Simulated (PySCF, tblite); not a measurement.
# C2H4: fragmentation of the cation, part 2 of 4

tblite 0.8.0 and PySCF 2.14.0. Atoms count from 0. Earlier steps stand in the parts before.

### Step 11. Single point (C₂H₄+ (doublet)): PBE0-D3(BJ)/def2-TZVP

Geometry: PBE0-D3(BJ)/def2-SVP, that of another charge or spin state.

What the job is given:

```
{"job": {"kind": "sp", "xc": "PBE0", "basis": "def2-TZVP", "d3": "d3bj", "grid": 2}, "charge": 1, "multiplicity": 2}
C     -0.663145    -0.037698    -0.013767
C      0.665256     0.038829    -0.000570
H     -1.291271     0.847252     0.127173
H     -1.182607    -0.988777    -0.165921
H      1.293400    -0.846115    -0.141471
H      1.184698     0.989911     0.151626
```

The program printed:

```text
final grid: 43904 points
cycle   1  E = -78.0987108756  dE = -2.020e-02  |g| = 2.449e-01  |ddm| = 3.619e-01
cycle   2  E = -78.1075066693  dE = -8.796e-03  |g| = 2.035e-01  |ddm| = 2.636e-01
cycle   3  E = -78.1289610854  dE = -2.145e-02  |g| = 2.685e-03  |ddm| = 1.223e-01
cycle   4  E = -78.1289669851  dE = -5.900e-06  |g| = 5.699e-04  |ddm| = 2.734e-03
cycle   5  E = -78.1289674070  dE = -4.219e-07  |g| = 1.600e-04  |ddm| = 7.796e-04
cycle   6  E = -78.1289674413  dE = -3.427e-08  |g| = 3.471e-05  |ddm| = 2.524e-04
cycle   7  E = -78.1289674426  dE = -1.271e-09  |g| = 4.967e-06  |ddm| = 5.255e-05
converged SCF energy = -78.1289674426
```

Run time: 1.3 s. Hardware: 1 thread of Arm Neoverse V1, shared host.

### Step 12. Single point (C2H4): PBE0-D3(BJ)/def2-TZVP

Geometry: PBE0-D3(BJ)/def2-SVP, that of another charge or spin state.

What the job is given:

```
{"job": {"kind": "sp", "xc": "PBE0", "basis": "def2-TZVP", "d3": "d3bj", "grid": 2}, "charge": 0, "multiplicity": 1}
C     -0.692562    -0.038658    -0.021717
C      0.696469     0.041096    -0.007143
H     -1.315837     0.789835     0.351288
H     -1.209169    -0.932810    -0.405884
H      1.319362    -0.863365     0.081975
H      1.213520     1.010951    -0.084894
```

The program printed:

```text
coarse grid: 4656 points
cycle   1  E = -78.4836685007  dE = -8.848e-02  |g| = 2.265e-01  |ddm| = 1.549e+00
cycle   2  E = -78.4832527780  dE =  4.157e-04  |g| = 2.364e-01  |ddm| = 3.060e-01
cycle   3  E = -78.4983044516  dE = -1.505e-02  |g| = 4.282e-03  |ddm| = 1.575e-01
cycle   4  E = -78.4983105000  dE = -6.048e-06  |g| = 4.933e-04  |ddm| = 5.346e-03
final grid: 43904 points
cycle   5  E = -78.4930619655  dE = -1.630e-05  |g| = 4.765e-03  |ddm| = 1.978e-02
cycle   6  E = -78.4930615237  dE =  4.419e-07  |g| = 4.883e-03  |ddm| = 6.102e-03
cycle   7  E = -78.4930678046  dE = -6.281e-06  |g| = 9.761e-05  |ddm| = 3.121e-03
cycle   8  E = -78.4930678069  dE = -2.269e-09  |g| = 2.519e-05  |ddm| = 1.046e-04
converged SCF energy = -78.4930678069
```

Run time: 0.65 s. Hardware: 1 thread of Arm Neoverse V1, shared host.

### Step 13. Single point (C2H4+ (doublet), [CH2][CH2+]): PBE0-D3(BJ)/def2-TZVP

Geometry: PBE0-D3(BJ)/def2-SVP.

Settings changed since step 12:

```diff
@@ -1,2 +1,2 @@
-{"job": {"kind": "sp", "xc": "PBE0", "basis": "def2-TZVP", "d3": "d3bj", "grid": 2}, "charge": 0, "multiplicity": 1}
+{"job": {"kind": "sp", "xc": "PBE0", "basis": "def2-TZVP", "d3": "d3bj", "grid": 2}, "charge": 1, "multiplicity": 2}
 C     -0.692562    -0.038658    -0.021717
```

The program printed:

```text
final grid: 43904 points
cycle   1  E = -78.1094354956  dE = -1.759e-02  |g| = 2.282e-01  |ddm| = 3.407e-01
cycle   2  E = -78.1164666569  dE = -7.031e-03  |g| = 1.944e-01  |ddm| = 2.499e-01
cycle   3  E = -78.1364124853  dE = -1.995e-02  |g| = 3.012e-03  |ddm| = 1.179e-01
cycle   4  E = -78.1364236877  dE = -1.120e-05  |g| = 8.546e-04  |ddm| = 3.433e-03
cycle   5  E = -78.1364246995  dE = -1.012e-06  |g| = 2.418e-04  |ddm| = 1.159e-03
cycle   6  E = -78.1364247990  dE = -9.942e-08  |g| = 6.857e-05  |ddm| = 3.970e-04
cycle   7  E = -78.1364248076  dE = -8.673e-09  |g| = 2.868e-05  |ddm| = 1.305e-04
converged SCF energy = -78.1364248076
```

Wall time 1.3 s (1 thread of Arm Neoverse V1, shared host).

### Step 14. Harmonic vibrations (C₂H₃+): PBE0-D3(BJ)/def2-SVP

What the job is given:

```
{"job": {"xc": "PBE0", "basis": "def2-SVP", "d3": "d3bj", "grid": 2, "kind": "hessian"}, "charge": 1, "multiplicity": 1}
C     -0.472970    -0.399103    -0.072045
C      0.729816    -0.021963    -0.021533
H     -1.516524    -0.726401    -0.116744
H      1.566914    -0.742350    -0.157428
H      0.995741     1.042893     0.161085
```

The program printed:

```text
coarse grid: 4032 points
cycle   1  E = -77.3798491732  dE =  4.039e-01  |g| = 3.013e-01  |ddm| = 2.136e+00
cycle   2  E = -77.3265112854  dE =  5.334e-02  |g| = 5.494e-01  |ddm| = 6.864e-01
cycle   3  E = -77.4088066466  dE = -8.230e-02  |g| = 3.805e-02  |ddm| = 4.166e-01
cycle   4  E = -77.4092133175  dE = -4.067e-04  |g| = 1.057e-02  |ddm| = 5.205e-02
cycle   5  E = -77.4092411990  dE = -2.788e-05  |g| = 3.170e-03  |ddm| = 1.038e-02
cycle   6  E = -77.4092446456  dE = -3.447e-06  |g| = 4.561e-04  |ddm| = 3.257e-03
final grid: 38536 points
cycle   7  E = -77.4221364247  dE = -6.458e-06  |g| = 2.251e-03  |ddm| = 9.041e-03
cycle   8  E = -77.4221370017  dE = -5.770e-07  |g| = 1.830e-03  |ddm| = 3.801e-03
cycle   9  E = -77.4221379849  dE = -9.832e-07  |g| = 1.585e-04  |ddm| = 1.694e-03
cycle  10  E = -77.4221379870  dE = -2.129e-09  |g| = 1.339e-04  |ddm| = 2.267e-04
cycle  11  E = -77.4221379920  dE = -4.955e-09  |g| = 4.352e-06  |ddm| = 1.000e-04
cycle  12  E = -77.4221379920  dE = -5.002e-12  |g| = 2.095e-07  |ddm| = 6.527e-06
converged SCF energy = -77.4221379920

mode    cm-1
  1     235.2
  2     674.3
  3     831.4
  4    1061.7
  5    1128.4
  6    1803.9
  7    3023.1
  8    3092.7
  9    3309.8
ZPE 90.679  H(298)-E 102.573  G(298)-E 34.324 kJ/mol  S 228.91 J/(mol K)
```

It took 5.7 s on 1 thread of Arm Neoverse V1, shared host; peak memory 0.6 GiB.

Zero-point energy 90.68 kJ/mol (xTB gave 86.19).

### Step 15. Single point (C₂H₃+): PBE0-D3(BJ)/def2-TZVP

Geometry: PBE0-D3(BJ)/def2-SVP.

What the job is given:

```
{"job": {"kind": "sp", "xc": "PBE0", "basis": "def2-TZVP", "d3": "d3bj", "grid": 2}, "charge": 1, "multiplicity": 1}
C     -0.472970    -0.399103    -0.072045
C      0.729816    -0.021963    -0.021533
H     -1.516524    -0.726401    -0.116744
H      1.566914    -0.742350    -0.157428
H      0.995741     1.042893     0.161085
```

The program printed:

```text
coarse grid: 4032 points
cycle   1  E = -77.4848603311  dE =  4.104e-01  |g| = 3.077e-01  |ddm| = 1.561e+00
cycle   2  E = -77.4351239178  dE =  4.974e-02  |g| = 5.510e-01  |ddm| = 4.468e-01
cycle   3  E = -77.5131110487  dE = -7.799e-02  |g| = 4.078e-02  |ddm| = 2.886e-01
cycle   4  E = -77.5135522472  dE = -4.412e-04  |g| = 9.366e-03  |ddm| = 4.493e-02
cycle   5  E = -77.5135753589  dE = -2.311e-05  |g| = 2.005e-03  |ddm| = 6.228e-03
cycle   6  E = -77.5135766044  dE = -1.245e-06  |g| = 6.384e-04  |ddm| = 1.634e-03
final grid: 38536 points
cycle   7  E = -77.5093265340  dE = -1.420e-05  |g| = 2.442e-03  |ddm| = 2.338e-02
cycle   8  E = -77.5093270800  dE = -5.460e-07  |g| = 1.836e-03  |ddm| = 2.649e-03
cycle   9  E = -77.5093279317  dE = -8.517e-07  |g| = 1.825e-04  |ddm| = 1.152e-03
cycle  10  E = -77.5093279356  dE = -3.912e-09  |g| = 1.157e-04  |ddm| = 1.590e-04
cycle  11  E = -77.5093279390  dE = -3.447e-09  |g| = 2.465e-05  |ddm| = 7.243e-05
converged SCF energy = -77.5093279390
```

Run time: 0.65 s. Hardware: 1 thread of Arm Neoverse V1, shared host.

### Step 16. Single point (H radical): PBE0-D3(BJ)/def2-TZVP

Geometry: atom.

What the job is given:

```
{"job": {"kind": "sp", "xc": "PBE0", "basis": "def2-TZVP", "d3": "d3bj", "grid": 2}, "charge": 0, "multiplicity": 2}
H      0.000000     0.000000     0.000000
```

The program printed:

```text
coarse grid: 624 points
cycle   1  E = -0.4966013722  dE = -7.817e-02  |g| = 5.442e-02  |ddm| = 3.785e-01
cycle   2  E = -0.5010569048  dE = -4.456e-03  |g| = 3.019e-03  |ddm| = 1.413e-01
cycle   3  E = -0.5010729984  dE = -1.609e-05  |g| = 1.338e-04  |ddm| = 9.831e-03
cycle   4  E = -0.5010730072  dE = -8.766e-09  |g| = 3.309e-06  |ddm| = 1.990e-04
final grid: 5376 points
cycle   5  E = -0.5010619175  dE = -8.469e-08  |g| = 4.515e-05  |ddm| = 7.476e-04
cycle   6  E = -0.5010619187  dE = -1.214e-09  |g| = 6.344e-06  |ddm| = 8.104e-05
converged SCF energy = -0.5010619187
```

Wall time 0.04 s (1 thread of Arm Neoverse V1, shared host).

### Step 17. Relaxing the molecule with GFN2-xTB

This step treats C₂H₂+ (doublet), labelled `[C+]=C` (the label fixes atoms and charge, not where charge and spin sit).

What the job is given:

```
{"job": {"kind": "relax", "xc": "GFN2-xTB", "basis": "xTB"}, "charge": 1, "multiplicity": 2}
C     -0.646900    -0.043800    -0.019000
C      0.654500     0.047500    -0.023600
H      1.310800    -0.853700    -0.138300
H      1.182200     1.004500     0.131000
```

The program printed:

```text
step      E/eV     max force
  0    -123.42600    5.278
  1    -123.31797    9.162
  2    -123.62616    1.500
  3    -123.64059    0.377
  4    -123.64330    0.152
  5    -123.64427    0.210
  6    -123.64591    0.174
  7    -123.64702    0.118
  8    -123.64813    0.117
  9    -123.64838    0.058
 10    -123.64844    0.030
 11    -123.64847    0.027
 12    -123.64850    0.025
 13    -123.64852    0.014
 14    -123.64852    0.003
```

The steps of the relaxation: (the energy doesn't fall at every step)

```
step  energy from step 0 (eV)  largest force (eV/Å)
   0                   0.0000                5.2778
   1                   0.1080                9.1617
   2                  -0.2002                1.4996
   3                  -0.2146                0.3767
   4                  -0.2173                0.1522
   5                  -0.2183                0.2101
   6                  -0.2199                0.1736
   7                  -0.2210                0.1184
   8                  -0.2221                0.1168
   9                  -0.2224                0.0581
  10                  -0.2224                0.0305
  11                  -0.2225                0.0271
  12                  -0.2225                0.0249
  13                  -0.2225                0.0141
  14                  -0.2225                0.0033
```

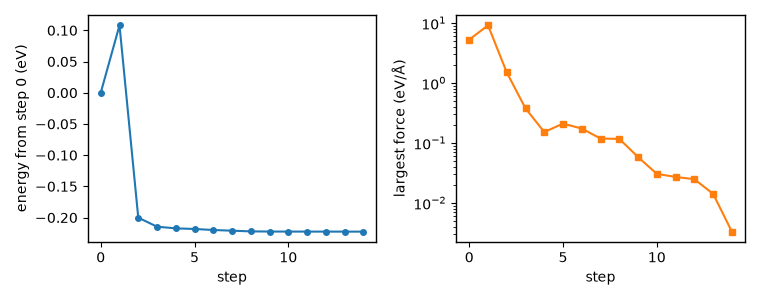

Energy and largest force along the relaxation.

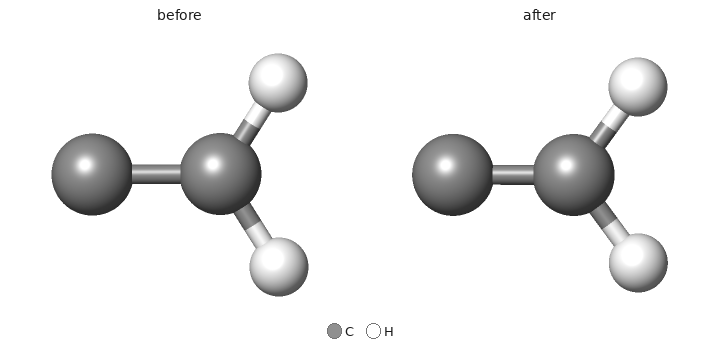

The geometry before (left) and after (right).

Distances of close pairs at the start and the end, largest changes first:

```
 bond  before (Å)  after (Å)  change (Å)
C0–C1       1.305      1.229      -0.076
C1–H3       1.104      1.114      +0.011
C1–H2       1.121      1.114      -0.006
```

The end geometry stands in the next job.

### Step 18. Vibrational analysis with GFN2-xTB

What the job is given:

```
{"job": {"kind": "ir", "xc": "GFN2-xTB", "basis": "xTB"}, "charge": 1, "multiplicity": 2}
C     -0.622455    -0.042124    -0.023253
C      0.603637     0.036988    -0.012820
H      1.318859    -0.808654    -0.135712
H      1.200637     0.968262     0.121895
```

The program printed:

```text
mode    cm-1     km/mol
  1     402.0    110.83
  2     698.5    164.95
  3     842.9    146.11
  4    1981.2     10.98
  5    2632.4    518.57
  6    2730.5    321.81
ZPE 55.551  H(298)-E 66.748  G(298)-E -2.746 kJ/mol  S 233.09 J/(mol K)
```

Which atoms move in the most intense modes:

```csv
cm⁻¹,km/mol,atoms
402,110.8,"H3 35 %, H2 34 %, C1 22 %"
698,164.9,"H2 35 %, H3 35 %, C1 27 %"
843,146.1,"H2 47 %, H3 47 %"
1981,11.0,"C0 52 %, C1 41 %"
2632,518.6,"H3 46 %, H2 45 %"
2730,321.8,"H2 45 %, H3 45 %"
```

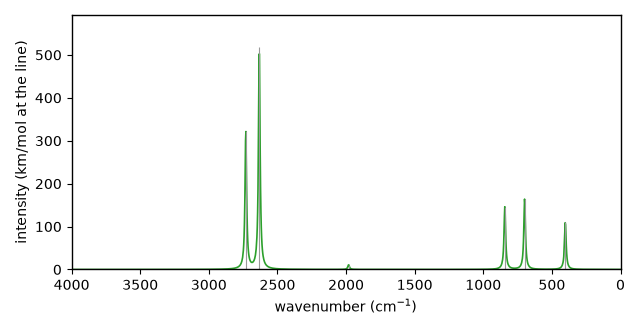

The infrared spectrum from these modes, unscaled. Lines are broadened to a width of 14 cm⁻¹ (Lorentzian).

### Step 19. Geometry optimisation at PBE0-D3(BJ)/def2-SVP

This step treats C2H2+ (doublet), labelled `[C+]=C` (the label fixes atoms and charge, not where charge and spin sit).

What the job is given:

```
{"job": {"xc": "PBE0", "basis": "def2-SVP", "d3": "d3bj", "grid": 1, "kind": "geom"}, "charge": 1, "multiplicity": 2}
C     -0.622455    -0.042124    -0.023253
C      0.603637     0.036988    -0.012820
H      1.318859    -0.808654    -0.135712
H      1.200637     0.968262     0.121895
```

The program printed:

```text
step   0  E = -76.68637347  max force = 0.070138
step   1  E = -76.69014204  max force = 0.007185
step   2  E = -76.69087100  max force = 0.000364
step   3  E = -76.69087242  max force = 0.000057
optimisation converged
```

Run time: 1.8 s. Hardware: 1 thread of Arm Neoverse V1, shared host.

Step by step:

| step | energy from step 0 (eV) | largest force component (eV/Å) |
| --- | --- | --- |
| 0 | 0.0000 | 3.6066 |
| 1 | -0.1025 | 0.3695 |
| 2 | -0.1224 | 0.0187 |
| 3 | -0.1224 | 0.0029 |

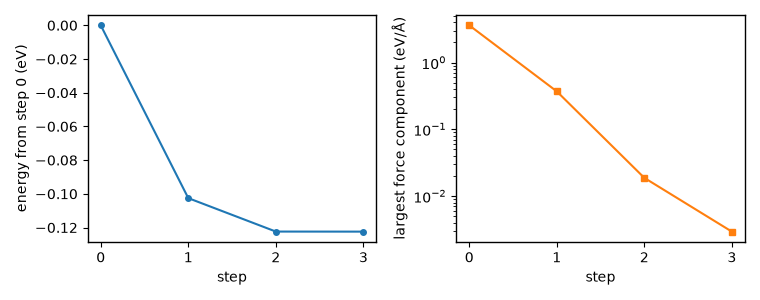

Energy and force, step by step.

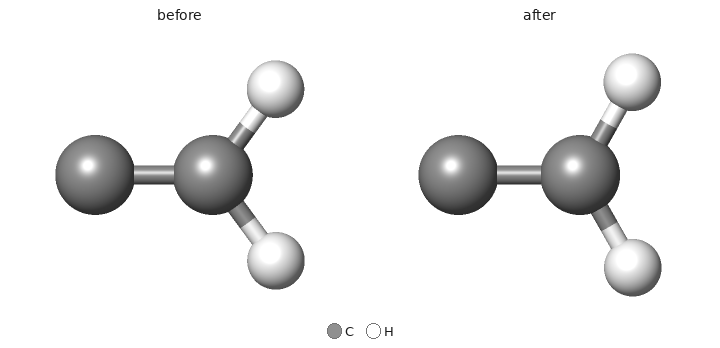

The geometry before (left) and after (right).

Distances of close pairs at the start and the end, largest changes first:

```csv
bond,before (Å),after (Å),change (Å)
C0–C1,1.229,1.272,+0.043
C1–H3,1.114,1.116,+0.001
C1–H2,1.114,1.116,+0.001
```

The next job starts from the end point, and lists it.

| at the end point | value |
| --- | --- |
| point group (found at 0.08 Å tolerance) | C2v |
| rotational constants (GHz, main isotopes) | 265.4, 41.052, 35.553 |
| ⟨S²⟩ | 0.775 |

### Step 20. Harmonic vibrations (C2H2+ (doublet)): PBE0-D3(BJ)/def2-SVP

What the job is given:

```
{"job": {"xc": "PBE0", "basis": "def2-SVP", "d3": "d3bj", "grid": 2, "kind": "hessian"}, "charge": 1, "multiplicity": 2}
C     -0.600773    -0.041931    -0.023245
C      0.668357     0.040616    -0.011851
H      1.278906    -0.883407    -0.145908
H      1.150672     1.036347     0.131418
```

The program printed:

```text
coarse grid: 3416 points
cycle   1  E = -76.6135205415  dE =  5.099e-01  |g| = 2.930e-01  |ddm| = 1.459e+00
cycle   2  E = -76.4749773289  dE =  1.385e-01  |g| = 5.932e-01  |ddm| = 8.355e-01
cycle   3  E = -76.6756198879  dE = -2.006e-01  |g| = 5.143e-02  |ddm| = 4.699e-01
cycle   4  E = -76.6773584552  dE = -1.739e-03  |g| = 1.959e-02  |ddm| = 6.995e-02
cycle   5  E = -76.6777251254  dE = -3.667e-04  |g| = 6.666e-03  |ddm| = 2.625e-02
cycle   6  E = -76.6778476065  dE = -1.225e-04  |g| = 3.590e-03  |ddm| = 1.557e-02
cycle   7  E = -76.6779224962  dE = -7.489e-05  |g| = 1.325e-03  |ddm| = 1.859e-02
cycle   8  E = -76.6779326844  dE = -1.019e-05  |g| = 3.046e-04  |ddm| = 8.550e-03
cycle   9  E = -76.6779329800  dE = -2.956e-07  |g| = 7.846e-05  |ddm| = 1.379e-03
final grid: 33160 points
cycle  10  E = -76.6908801276  dE = -3.967e-06  |g| = 1.836e-03  |ddm| = 4.681e-03
cycle  11  E = -76.6908789235  dE =  1.204e-06  |g| = 2.412e-03  |ddm| = 3.156e-03
cycle  12  E = -76.6908817732  dE = -2.850e-06  |g| = 5.799e-04  |ddm| = 2.117e-03
cycle  13  E = -76.6908820002  dE = -2.270e-07  |g| = 6.038e-05  |ddm| = 5.543e-04
cycle  14  E = -76.6908820152  dE = -1.507e-08  |g| = 3.305e-05  |ddm| = 2.022e-04
cycle  15  E = -76.6908820220  dE = -6.748e-09  |g| = 1.645e-05  |ddm| = 1.735e-04
cycle  16  E = -76.6908820245  dE = -2.508e-09  |g| = 7.840e-06  |ddm| = 1.423e-04
cycle  17  E = -76.6908820252  dE = -7.428e-10  |g| = 5.349e-06  |ddm| = 7.888e-05
cycle  18  E = -76.6908820258  dE = -6.015e-10  |g| = 3.109e-06  |ddm| = 9.972e-05
cycle  19  E = -76.6908820260  dE = -2.149e-10  |g| = 1.527e-06  |ddm| = 7.183e-05
cycle  20  E = -76.6908820261  dE = -3.716e-11  |g| = 6.471e-07  |ddm| = 3.359e-05
converged SCF energy = -76.6908820261

mode    cm-1
  1     299.8
  2     589.7
  3    1090.1
  4    1763.5
  5    2992.3
  6    3076.6
ZPE 58.689  H(298)-E 70.216  G(298)-E -0.186 kJ/mol  S 236.13 J/(mol K)
```

Run time: 7.1 s. Hardware: 1 thread of Arm Neoverse V1, shared host; peak memory 0.53 GiB.

Zero-point energy 58.69 kJ/mol (xTB gave 55.55).

### Step 21. Harmonic vibrations (H2): PBE0-D3(BJ)/def2-SVP

What the job is given:

```
{"job": {"xc": "PBE0", "basis": "def2-SVP", "d3": "d3bj", "grid": 2, "kind": "hessian"}, "charge": 0, "multiplicity": 1}
H     -0.098584     0.061242    -0.000943
H      0.104098    -0.058706     0.722646
```

The program printed:

```text
coarse grid: 1240 points
cycle   1  E = -1.1626469602  dE = -2.302e-01  |g| = 1.976e-02  |ddm| = 7.117e-01
cycle   2  E = -1.1628353949  dE = -1.884e-04  |g| = 2.769e-03  |ddm| = 2.830e-02
cycle   3  E = -1.1628388459  dE = -3.451e-06  |g| = 2.485e-05  |ddm| = 3.142e-03
final grid: 10744 points
cycle   4  E = -1.1638690056  dE = -2.306e-06  |g| = 2.046e-04  |ddm| = 1.365e-03
cycle   5  E = -1.1638690292  dE = -2.360e-08  |g| = 3.105e-05  |ddm| = 3.528e-04
cycle   6  E = -1.1638690296  dE = -3.764e-10  |g| = 1.068e-06  |ddm| = 3.033e-05
cycle   7  E = -1.1638690296  dE = -4.634e-13  |g| = 6.746e-10  |ddm| = 1.440e-06
converged SCF energy = -1.1638690296

mode    cm-1
  1    4380.5
ZPE 26.201  H(298)-E 34.877  G(298)-E -4.111 kJ/mol  S 130.77 J/(mol K)
```

Wall time 0.2 s (1 thread of Arm Neoverse V1, shared host).

Zero-point energy 26.20 kJ/mol (xTB gave 22.46).

### Step 22. Single point (C₂H₂+ (doublet)): PBE0-D3(BJ)/def2-TZVP

Geometry: PBE0-D3(BJ)/def2-SVP.

What the job is given:

```
{"job": {"kind": "sp", "xc": "PBE0", "basis": "def2-TZVP", "d3": "d3bj", "grid": 2}, "charge": 1, "multiplicity": 2}
C     -0.600773    -0.041931    -0.023245
C      0.668357     0.040616    -0.011851
H      1.278906    -0.883407    -0.145908
H      1.150672     1.036347     0.131418
```

The program printed:

```text
coarse grid: 3416 points
cycle   1  E = -76.7176292189  dE =  5.176e-01  |g| = 3.008e-01  |ddm| = 1.040e+00
cycle   2  E = -76.5834814494  dE =  1.341e-01  |g| = 6.076e-01  |ddm| = 5.391e-01
cycle   3  E = -76.7794838432  dE = -1.960e-01  |g| = 5.258e-02  |ddm| = 3.283e-01
cycle   4  E = -76.7811174276  dE = -1.634e-03  |g| = 2.114e-02  |ddm| = 4.873e-02
cycle   5  E = -76.7814750344  dE = -3.576e-04  |g| = 7.005e-03  |ddm| = 1.784e-02
cycle   6  E = -76.7815831490  dE = -1.081e-04  |g| = 3.669e-03  |ddm| = 1.052e-02
cycle   7  E = -76.7816517309  dE = -6.858e-05  |g| = 1.591e-03  |ddm| = 1.230e-02
cycle   8  E = -76.7816658048  dE = -1.407e-05  |g| = 4.046e-04  |ddm| = 7.434e-03
cycle   9  E = -76.7816663055  dE = -5.008e-07  |g| = 1.237e-04  |ddm| = 1.279e-03
final grid: 33160 points
cycle  10  E = -76.7775503202  dE = -1.053e-05  |g| = 1.996e-03  |ddm| = 1.077e-02
cycle  11  E = -76.7775487974  dE =  1.523e-06  |g| = 2.595e-03  |ddm| = 2.251e-03
cycle  12  E = -76.7775518856  dE = -3.088e-06  |g| = 6.424e-04  |ddm| = 1.591e-03
cycle  13  E = -76.7775521341  dE = -2.485e-07  |g| = 6.501e-05  |ddm| = 4.226e-04
cycle  14  E = -76.7775521385  dE = -4.395e-09  |g| = 1.914e-05  |ddm| = 6.195e-05
converged SCF energy = -76.7775521385
```

Wall time 0.99 s (1 thread of Arm Neoverse V1, shared host).

### Step 23. Single point (H₂): PBE0-D3(BJ)/def2-TZVP

Geometry: PBE0-D3(BJ)/def2-SVP.

What the job is given:

```
{"job": {"kind": "sp", "xc": "PBE0", "basis": "def2-TZVP", "d3": "d3bj", "grid": 2}, "charge": 0, "multiplicity": 1}
H     -0.098584     0.061242    -0.000943
H      0.104098    -0.058706     0.722646
```

The program printed:

```text
coarse grid: 1240 points
cycle   1  E = -1.1671082055  dE = -2.327e-01  |g| = 2.255e-02  |ddm| = 4.714e-01
cycle   2  E = -1.1672925325  dE = -1.843e-04  |g| = 3.237e-03  |ddm| = 1.864e-02
cycle   3  E = -1.1672969670  dE = -4.434e-06  |g| = 8.849e-05  |ddm| = 2.734e-03
final grid: 10744 points
cycle   4  E = -1.1681555483  dE = -1.852e-06  |g| = 2.676e-04  |ddm| = 1.481e-03
cycle   5  E = -1.1681555758  dE = -2.751e-08  |g| = 3.962e-05  |ddm| = 2.442e-04
cycle   6  E = -1.1681555764  dE = -6.220e-10  |g| = 1.164e-06  |ddm| = 3.067e-05
converged SCF energy = -1.1681555764
```

Run time: 0.06 s. Hardware: 1 thread of Arm Neoverse V1, shared host.

(Part 2 of 4 ends here.)
